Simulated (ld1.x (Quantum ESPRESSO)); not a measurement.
# An ultrasoft potential for bromine, from input to tests

Do these settings give a usable potential? It is generated, then checked for transferability, scattering, ghosts and hardness.

Method: ld1.x (Quantum ESPRESSO) 7.5, PBEsol, scalar-relativistic.

## Step 1: The design

The settings as typed:

* element: bromine (Br, Z = 35)
* type: ultrasoft
* frozen core: [Ar]
* valence charge: 17
* reference configuration: 3d10 4s2 4p5
* partial waves: 4s (bound): rcut 1.20, rcutus 1.60 bohr; 4s channel at 3.8 Ry: rcut 1.20, rcutus 1.60 bohr; 4p (bound): rcut 1.35, rcutus 1.80 bohr; 4p channel at -0.25 Ry: rcut 1.35, rcutus 1.80 bohr; 3d (bound): rcut 1.10, rcutus 1.15 bohr; 3d channel at -3.45 Ry: rcut 1.10, rcutus 1.15 bohr
* local potential: all-electron potential smoothed inside 1.75 bohr (lloc = -1)
* core correction: a·sin(br)/r model core inside 1.00 bohr
* augmentation charge: PSQ, inside the norm-conserving radii

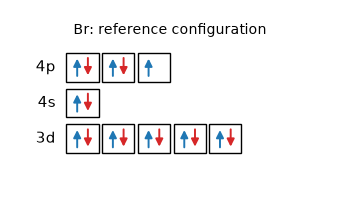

The outer shells as boxes. The arrows follow Hund's rule for the drawing; the calculation itself is spin-unpolarised.

An earlier all-electron run gives the scale for the radii.

All-electron outer shells of the reference configuration (PBEsol, scalar-relativistic, ld1.x):

| shell | level (eV) | outermost node (bohr) | outermost maximum (bohr) |
| --- | --- | --- | --- |
| 3s | -237.63 | 0.23 | 0.48 |
| 3p | -173.26 | 0.21 | 0.48 |
| 3d | -66.71 | – | 0.43 |
| 4s | -20.13 | 0.67 | 1.41 |
| 4p | -7.85 | 0.70 | 1.66 |

## Step 2: Generation

Br.in

```
 &input
   title='Br', zed=35., rel=1, dft='PBESOL', iswitch=3,
   config='[Ar] 3d10 4s2 4p5',
   nld=3, rlderiv=1.95, eminld=-7.0, emaxld=5.0, deld=0.02
 /
 &inputp
   pseudotype=3, tm=.true., lloc=-1, rcloc=1.75,
   nlcc=.true., rcore=1.00,
   which_augfun='PSQ', rmatch_augfun_nc=.true.,
   file_pseudopw='Br.UPF', file_wfcaegen='ae.wfc', file_wfcncgen='nc.wfc', file_beta='beta', file_chi='chi', file_wfcusgen='us.wfc'
 /
6
4S  1  0   2.00   0.00  1.20  1.60  0.0
4S  1  0   0.00   3.80  1.20  1.60  0.0
4P  2  1   5.00   0.00  1.35  1.80  0.0
4P  2  1   0.00  -0.25  1.35  1.80  0.0
3D  3  2  10.00   0.00  1.10  1.15  0.0
3D  3  2   0.00  -3.45  1.10  1.15  0.0
 &test
   configts(1)='3d10 4s2 4p5'
 /
```

Launch:

```bash
$ ld1.x < Br.in > Br.out
```

The output, Br.out (without the banner and most projector matrices):

```text
     Program LD1 v.7.5
     --------------------------- All-electron run ----------------------------

     Br
     scalar relativistic calculation

     atomic number is 35.00
     dft =PBESOL   lsd =0 sic =0 latt =0  beta=0.20 tr2=1.0E-14
     Exchange-correlation= PBESOL
                           (   1   4  10   8   0   0   0)
     mesh =1213 r(mesh) =  98.95369 a.u. xmin = -7.00 dx = 0.01250
     1 Ry =  13.60569312 eV, c = 137.03599908

     n l     nl                  e(Ry)          e(Ha)          e(eV)
     1 0     1S 1( 2.00)      -978.1205      -489.0602    -13308.0068
     2 0     2S 1( 2.00)      -127.2866       -63.6433     -1731.8218
     2 1     2P 1( 6.00)      -112.2954       -56.1477     -1527.8567
     3 0     3S 1( 2.00)       -17.4656        -8.7328      -237.6322
     3 1     3P 1( 6.00)       -12.7341        -6.3670      -173.2562
     3 2     3D 1(10.00)        -4.9033        -2.4516       -66.7125
     4 0     4S 1( 2.00)        -1.4798        -0.7399       -20.1335
     4 1     4P 1( 5.00)        -0.5773        -0.2887        -7.8550

     final scf error:  7.4E-15 reached in  39 iterations

     Etot =   -5209.380599 Ry,   -2604.690299 Ha,  -70877.233786 eV

     Ekin =    5321.606074 Ry,    2660.803037 Ha,   72404.139158 eV
     Encl =  -12565.313761 Ry,   -6282.656881 Ha, -170959.803030 eV
     Eh   =    2215.008365 Ry,    1107.504183 Ha,   30136.724081 eV
     Exc  =    -180.681276 Ry,     -90.340638 Ha,   -2458.293996 eV

     normalization and overlap integrals

     s(1S/1S) =  1.000000  <r> =   0.0428  <r2> =    0.0025  r(max) =   0.0279
     s(2S/2S) =  1.000000  <r> =   0.1897  <r2> =    0.0424  r(max) =   0.1584
     s(2P/2P) =  1.000000  <r> =   0.1655  <r2> =    0.0335  r(max) =   0.1280
     s(3S/3S) =  1.000000  <r> =   0.5519  <r2> =    0.3504  r(max) =   0.4817
     s(3P/3P) =  1.000000  <r> =   0.5645  <r2> =    0.3734  r(max) =   0.4817
     s(3D/3D) =  1.000000  <r> =   0.5906  <r2> =    0.4330  r(max) =   0.4305
     s(4S/4S) =  1.000000  <r> =   1.6743  <r2> =    3.2196  r(max) =   1.4115
     s(4P/4P) =  1.000000  <r> =   2.1020  <r2> =    5.2139  r(max) =   1.6606

     ------------------------ End of All-electron run ------------------------

     --------------------- Generating US pseudopotential ---------------------

      Generating local potential from pseudized AE potential:
      Matching radius rcloc =   1.7500

      Local pseudo, rcloc= 1.768 Estimated cut-off energy=     7.97 Ry

      Computing core charge for nlcc:

       r > 1.01 : true rho core
       r < 1.01 : rho core = a sin(br)/r    a=   5.08  b=   2.73

      Integrated core pseudo-charge :   2.30
      Wfc-us  4S rcutus= 1.599  Estimated cut-off energy=    18.15 Ry
      Wfc-us  4S rcutus= 1.599  Estimated cut-off energy=    31.74 Ry
      Wfc-us  4P rcutus= 1.812  Estimated cut-off energy=    23.13 Ry
      Wfc-us  4P rcutus= 1.812  Estimated cut-off energy=    23.75 Ry
      Wfc-us  3D rcutus= 1.156  Estimated cut-off energy=    90.36 Ry
      Wfc-us  3D rcutus= 1.156  Estimated cut-off energy=   141.45 Ry

     Q pseudized with Bessel functions
     Expected ecutrho=     361.0620 due to l1=  2   l2=  2

     ------------------- End of pseudopotential generation -------------------

     [... the all-electron block is printed once more ...]


     Computing logarithmic derivative in   1.94142
     Computing logarithmic derivative in   1.94142
     Computing the partial wave expansion
     R is outside the sphere for l=    0 j= 0.00
     R is outside the sphere for l=    0 j= 0.00
     R is outside the sphere for l=    1 j= 0.00
     R is outside the sphere for l=    1 j= 0.00
     R is outside the sphere for l=    2 j= 0.00
     R is outside the sphere for l=    2 j= 0.00

     ---------------------- Testing the pseudopotential ----------------------

     Br
     scalar relativistic calculation

     atomic number is 35.00   valence charge is 17.00
     dft =PBESOL   lsd =0 sic =0 latt =0  beta=0.20 tr2=1.0E-14
     mesh =1213 r(mesh) =  98.95369 xmin = -7.00 dx = 0.01250

     n l     nl             e AE (Ry)        e PS (Ry)    De AE-PS (Ry)
     3 2     3D   1(10.00)       -4.90328       -4.90328       -0.00000
     1 0     4S   1( 2.00)       -1.47978       -1.47979        0.00001
     2 1     4P   1( 5.00)       -0.57733       -0.57734        0.00000

     eps = 4.8E-16  iter =  4

     Etot =   -5209.380599 Ry,   -2604.690299 Ha,  -70877.233786 eV
     Etotps =  -312.417164 Ry,    -156.208582 Ha,   -4250.652065 eV

     Ekin =      65.882340 Ry,      32.941170 Ha,     896.374899 eV
     Encl =    -596.853783 Ry,    -298.426891 Ha,   -8120.609407 eV
     Ehrt =     262.597942 Ry,     131.298971 Ha,    3572.827013 eV
     Ecxc =     -37.208505 Ry,     -18.604252 Ha,    -506.247497 eV
     (Ecc =      -2.960535 Ry,      -1.480267 Ha,     -40.280129 eV)
     Epseu=      -6.835159 Ry,      -3.417579 Ha,     -92.997072 eV

     ---------------------- End of pseudopotential test ----------------------
```

It took 1.7 s on 1 thread of Neoverse-V2, shared host. This counts the later configuration tests of the new file too.

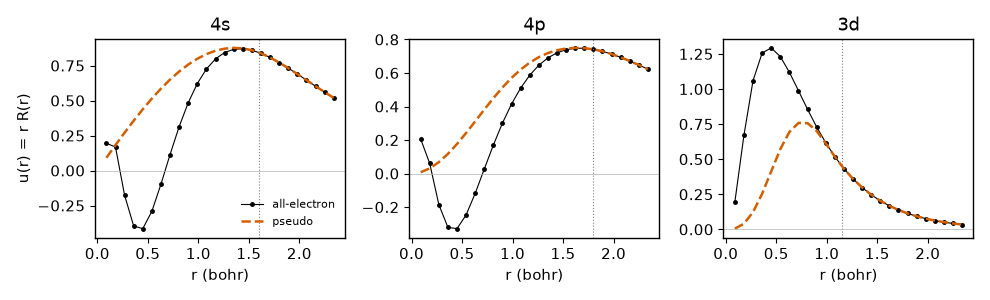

All-electron and pseudo partial waves (4s, 4p, 3d), with the matching radii dotted. The curves join 26 sampled radii, too few to resolve the innermost nodes.

## Step 3: Transferability test

Br.test.in

```
 &input
   title='Br', zed=35., rel=1, dft='PBESOL', iswitch=2,
   config='[Ar] 3d10 4s2 4p5'
 /
 &test
   file_pseudo='Br.UPF', nconf=8,
   configts(1)='3d10 4s2 4p5',
   configts(2)='3d10 4s2 4p4',
   configts(3)='3d10 4s2 4p3',
   configts(4)='3d10 4s2 4p2',
   configts(5)='3d9 4s2 4p5',
   configts(6)='3d10 4s2 4p1',
   configts(7)='3d10 4s1 4p6',
   configts(8)='3d10 4s2 4p4.5'
 /
```

Launch:

```bash
$ ld1.x < Br.test.in > Br.test.out
```

Br.test.out, the pseudopotential blocks, each with the warnings that came before it:

```text
     ---------------------- Testing the pseudopotential ----------------------

     Br
     scalar relativistic calculation

     atomic number is 35.00   valence charge is 17.00
     dft =PBESOL   lsd =0 sic =0 latt =0  beta=0.20 tr2=1.0E-14
     mesh =1213 r(mesh) =  98.95369 xmin = -7.00 dx = 0.01250

     n l     nl             e AE (Ry)        e PS (Ry)    De AE-PS (Ry)
     3 2     3D   1(10.00)       -4.90328       -4.90328       -0.00000
     1 0     4S   1( 2.00)       -1.47978       -1.47979        0.00001
     2 1     4P   1( 5.00)       -0.57733       -0.57734        0.00000

     eps = 5.9E-16  iter =  4

     Etot =   -5209.380599 Ry,   -2604.690299 Ha,  -70877.233786 eV
     Etotps =  -312.417164 Ry,    -156.208582 Ha,   -4250.652065 eV

     Ekin =      65.882340 Ry,      32.941170 Ha,     896.374899 eV
     Encl =    -596.853783 Ry,    -298.426891 Ha,   -8120.609407 eV
     Ehrt =     262.597942 Ry,     131.298971 Ha,    3572.827012 eV
     Ecxc =     -37.208505 Ry,     -18.604252 Ha,    -506.247497 eV
     (Ecc =      -2.960535 Ry,      -1.480267 Ha,     -40.280129 eV)
     Epseu=      -6.835159 Ry,      -3.417579 Ha,     -92.997072 eV

     ---------------------- End of pseudopotential test ----------------------

     Warning: n=3, l=2 expected 0 nodes, found 1
     ---------------------- Testing the pseudopotential ----------------------

     Br
     [...]
     n l     nl             e AE (Ry)        e PS (Ry)    De AE-PS (Ry)
     3 2     3D   1(10.00)       -5.72650       -5.72536       -0.00115
     1 0     4S   1( 2.00)       -2.23456       -2.23454       -0.00002
     2 1     4P   1( 4.00)       -1.28438       -1.28433       -0.00004

     eps = 1.9E-15  iter = 12

     Etot =   -5208.457936 Ry,   -2604.228968 Ha,  -70864.680322 eV
     Etotps =  -311.494352 Ry,    -155.747176 Ha,   -4238.096562 eV
     dEtot_ae =       0.922663 Ry
     dEtot_ps =       0.922812 Ry,   Delta E=      -0.000150 Ry

     [...]
     ---------------------- End of pseudopotential test ----------------------

     ---------------------- Testing the pseudopotential ----------------------

     Br
     [...]
     n l     nl             e AE (Ry)        e PS (Ry)    De AE-PS (Ry)
     3 2     3D   1(10.00)       -6.67260       -6.66961       -0.00299
     1 0     4S   1( 2.00)       -3.07656       -3.07653       -0.00004
     2 1     4P   1( 3.00)       -2.07585       -2.07572       -0.00014

     eps = 7.2E-15  iter = 26

     Etot =   -5206.784285 Ry,   -2603.392143 Ha,  -70841.909142 eV
     Etotps =  -309.820498 Ry,    -154.910249 Ha,   -4215.322621 eV
     dEtot_ae =       2.596313 Ry
     dEtot_ps =       2.596666 Ry,   Delta E=      -0.000353 Ry

     [...]
     ---------------------- End of pseudopotential test ----------------------

     Warning: convergence not achieved
     ---------------------- Testing the pseudopotential ----------------------

     Br
     [...]
     n l     nl             e AE (Ry)        e PS (Ry)    De AE-PS (Ry)
     3 2     3D   1(10.00)       -7.72184       -7.68004       -0.04181  !
     1 0     4S   1( 2.00)       -3.98665       -3.96679       -0.01987  !
     2 1     4P   1( 2.00)       -2.93419       -2.91610       -0.01809  !

     eps = 3.2E-03  iter =201

     Etot =   -5204.284670 Ry,   -2602.142335 Ha,  -70807.900139 eV
     Etotps =  -306.744570 Ry,    -153.372285 Ha,   -4173.472482 eV
     dEtot_ae =       5.095929 Ry
     dEtot_ps =       5.672595 Ry,   Delta E=      -0.576666 Ry

     [...]
     ---------------------- End of pseudopotential test ----------------------
```

5 tests gave no usable energy difference (3d10 4s2 4p2; 3d9 4s2 4p5; 3d10 4s2 4p1; 3d10 4s1 4p6; others); the test run stopped with "negative rho".

The tests as a table, with energies relative to 3d10 4s2 4p5. A star marks tests that logged a warning.

| valence configuration | charge | ΔE all-electron (eV) | error AE − PS (meV) |
| --- | --- | --- | --- |
| 3d10 4s2 4p4 * | +1 | 12.553 | -2.0 |
| 3d10 4s2 4p3 | +2 | 35.325 | -4.8 |

## Step 4: Logarithmic derivatives

Taken from the files of the generation run. The phase is arctan(r·u′/u) with u = r·R, unwrapped, with energies in Ry. A pole is an energy at which the radial function vanishes at the test radius. The pseudo phase is shifted by a multiple of π to meet the all-electron one at the reference energy. Levels narrower than the energy grid can be missing from the poles. The last column is the largest difference on the grid between −1 and +1 Ry.

| channel | radius (bohr) | reference (Ry) | poles AE | poles PS | window around the reference with phases within 0.05 rad (Ry) | largest difference near zero (rad) |
| --- | --- | --- | --- | --- | --- | --- |
| s | 1.94 | -1.48 | 0.64 | 0.63 | the whole range | 0.000 |
| p | 1.94 | -0.58 | 2.35 | 2.34 | the whole range | 0.000 |
| d | 1.94 | -4.90 | -4.87 | -4.87 | the whole range | 0.006 |

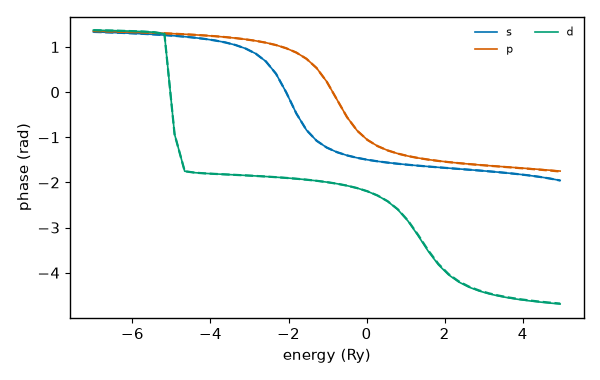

All-electron (solid) and pseudo (dashed) phases against energy.

## Step 5: Plane-wave convergence, by spherical Bessel functions

A separate test, outside the generator: the pseudo-atom's Hamiltonian at the reference potential is diagonalised in spherical Bessel functions j_l(qr) that vanish at 20 bohr, with q² up to the cutoff.

All-electron valence levels (Ry): 4s -1.4798, 4p -0.5773, 3d -4.9033. The lowest levels of each channel (Ry) by cutoff; the last column sums, over occupied levels, occupation times the distance from the level at 400 Ry. A positive value at high cutoff is not a bound level.

```csv
cutoff (Ry),s #1,p #1,d #1,f #1,Σ f·Δε (mRy)
8,-1.4760,-0.5458,0.0194,0.1180,49395.7
21,-1.4798,-0.5774,-3.0721,0.1180,18315.1
45,-1.4801,-0.5777,-4.7340,0.1180,1693.2
70,-1.4802,-0.5777,-4.8957,0.1180,75.8
120,-1.4802,-0.5777,-4.9027,0.1180,5.7
180,-1.4802,-0.5777,-4.9032,0.1180,0.9
230,-1.4802,-0.5777,-4.9033,0.1180,0.3
400,-1.4802,-0.5777,-4.9033,0.1180,0.0
```

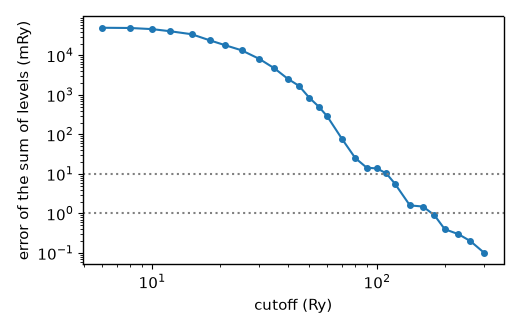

Occupation-weighted error of the valence levels against the cutoff; the dotted lines mark 10 and 1 mRy.

The sum stays within 10 mRy from 120 Ry and within 1 mRy from 180 Ry. The sum leaves out empty levels, which can need more. Ghost test: no level below the all-electron spectrum of its channel (s, p, d, f tested).

## Step 6: Summary of results

| quantity | value |
| --- | --- |
| cutoffs for 10 and 1 mRy, occupied levels | 120 Ry and 180 Ry |
| bound ghosts | none found |
| largest test error (AE − PS) | -4.8 meV, for 3d10 4s2 4p3 (5 tests unsolved) |
| largest phase difference near zero energy, channels read | 0.006 rad |
| lowest eigenvalue of the overlap (Bessel basis) | 0.473 (s) |
| density cutoff estimated by the generator | 361 Ry |

**Reading.** The worst unpolarised test, 3d10 4s2 4p3, is off by 4.8 meV on 35.3 eV; by total energies transferability rates as very good where solved. The test run broke off, so later configurations gave nothing; the verdict rests on few tests. The potential is hard: the looser tolerance needs 120 Ry. The slowest occupied level is 3d: taken alone it needs 120 Ry to come within 1 mRy, against 18 Ry for 4p. It is free of bound ghosts as far as tested. Near zero energy the phases of the channels with partial waves agree within 0.006 rad. All of this concerns the isolated atom, not yet a solid.
